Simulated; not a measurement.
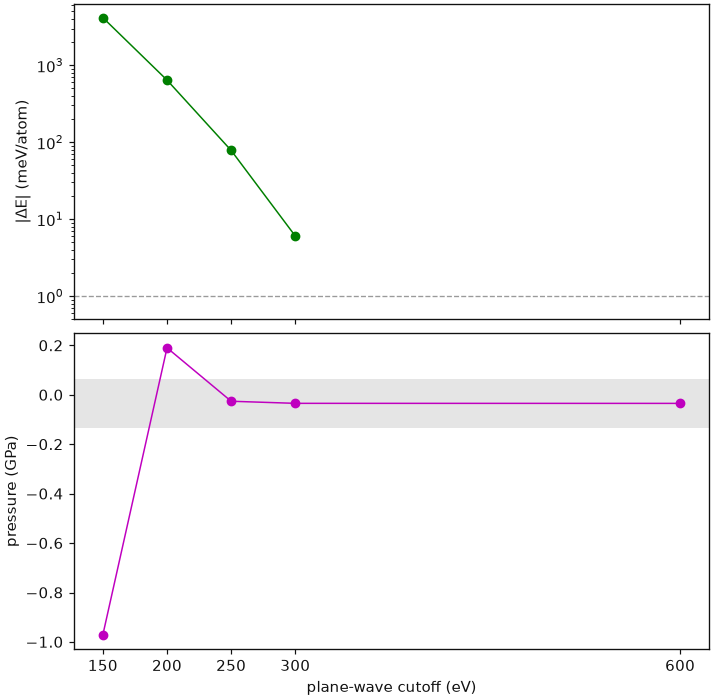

Scan of the plane-wave cutoff (density cutoff scaled with it).
- system: Y (Im-3m, 1 atom in the cell)
- method: DFT, PBE, PAW with the program's default frozen-core files, scalar-relativistic; 13×13×13 k-mesh, Fermi–Dirac smearing of 0.05 eV
ΔE is the free energy less its value at the largest setting, 600 eV.
Dashed lines or grey bands mark the tolerance: 1 meV/atom and 0.1 GPa.
The pressure holds the program's Pulay correction for the finite basis; without it, low cutoffs would be much further off.

From which setting is the free energy converged to 1 meV/atom?

Answer. The free energy at the last setting but one, 300 eV, is still more than 1 meV/atom from the largest setting's value, so the scan doesn't show it converged. It is off by 4100 meV/atom at 150 eV, 78 meV/atom at 250 eV and 6 meV/atom at 300 eV (always above it). The smaller bases give higher energies, which fall towards the limit as the basis grows.

How does the pressure behave (tolerance 0.1 GPa)?

Answer. The pressure is within 0.1 GPa of the largest setting's value from 250 eV on. It is −0.97 GPa at 150 eV, 0.19 GPa at 200 eV and −0.03 GPa at 600 eV.

Run times: 5 timed runs behind this took 1.7 to 3.3 s of wall time each (median 2 s), on one thread (processor not recorded). The program was a development build.
